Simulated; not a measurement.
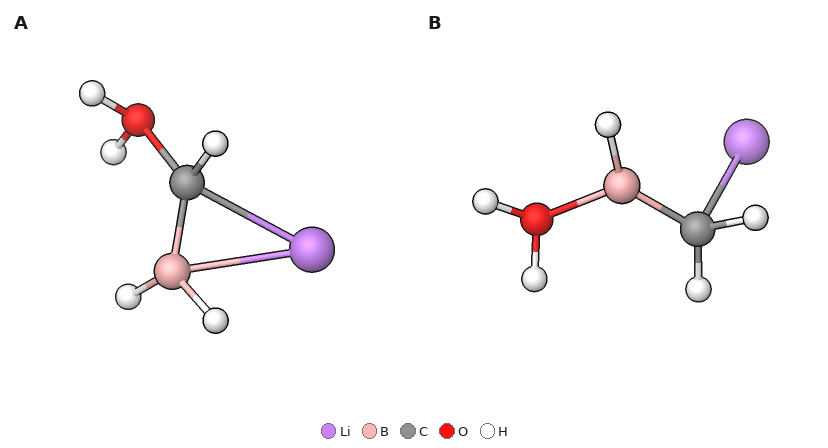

2 stationary structures of one formula. The species has charge +1 and is a spin singlet. Geometries: PBE0-D4/def2-TZVP. Electronic energies: B3LYP-D4/def2-TZVPP, without zero-point energy. No frequency run is at hand to confirm each as a minimum. Each is one conformer, not always the lowest.

Question: Which structure is the most stable?

Answer: B is lowest; A lies 1.962 eV above it.

Time and hardware: of two timed runs behind this (B3LYP-D4/def2-TZVPP; inputs of 9 atoms), the shorter took 1.9 s of wall time and the longer 2 s, on 2 threads of Arm Neoverse V2. The hosts were shared, and the program was a development build.
